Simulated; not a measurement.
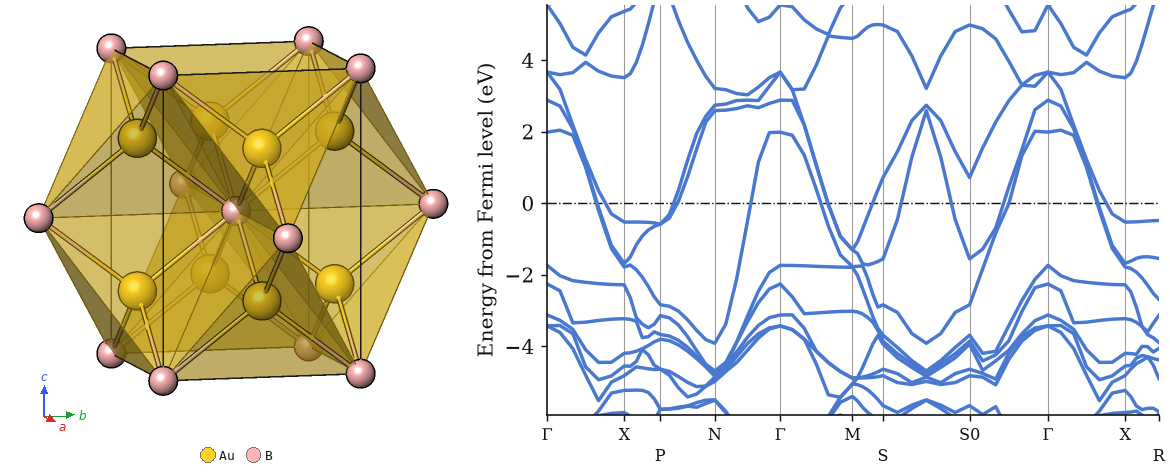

Band structure, beside the structure. Energies are counted from the Fermi level. The path runs straight from each named point to the next. The path has few k points, so lines between them are rough.

The input:

```
crystal:
  lattice:
    - [0.0, 3.840374, 0.0]
    - [3.840374, 0.0, 0.0]
    - [1.920187, 1.920187, -2.900221]
  atoms:
    - { symbol: Au, position: [0.75, 0.25, 0.5] }
    - { symbol: Au, position: [0.25, 0.75, 0.5] }
    - { symbol: B, position: [0.0, 0.0, 0.0] }
  symmetry: { tolerance: 0.0003 }
kpoints:
  mp_grid: { grid: [9, 9, 9], shift: [0, 0, 0] }
  band_path:
    path:
      - [0.0, 0.0, 0.0]
      - [0.5, 0.5, 0.5]
      - [0.5, 0.5, 0.25]
      - [0.0, 0.5, 0.0]
      - [0.0, 0.0, 0.0]
      - [0.0, 0.0, -0.5]
      - [0.0, 0.28082306, -0.35958847]
      - [0.0, 0.71917694, 0.35958847]
      - [0.0, 0.0, 0.0]
      - [0.5, 0.5, 0.5]
      - [0.28082306, 0.71917694, 0.5]
    npoints: 6
magnetization:
  spin_polarized: false
scf:
  occupations: { method: fermi_dirac, width: 0.0116 }
  lower_state_search: "off"
  max_iter: 200
hamiltonian:
  pseudopotentials: { kind: paw }
  xc: pbe
basis:
  ecutwfc: 420
  fft_grid_basis: typed
output:
  forces: true
  stress: true
  eigenvalues: true
  bader: true
  populations: true
  elf: true
  write_potential: true
  volumetric_format: npy
  dos:
    e_range: [-12, 8]
    de: 0.05
    projected: { site_lists: { Au: [Au], B: [B] } }
checkpoint:
  read: saved_state
```

Question: Is there a gap at the Fermi level?

Answer: A metal: bands cross the Fermi level along this path.

Question: Which levels at N lie nearest to the Fermi level?

Answer: At N the nearest levels lie 3.91 eV below and 2.59 eV above the Fermi level.

The structure was built from a prototype or by substitution, so it need not be a known phase. The cell is at 11 GPa in this functional. Spin-orbit coupling is left out, which matters for Au.

The run behind this (3 atoms in its input) needed 24 s on one thread (processor not recorded). The program was a development build.
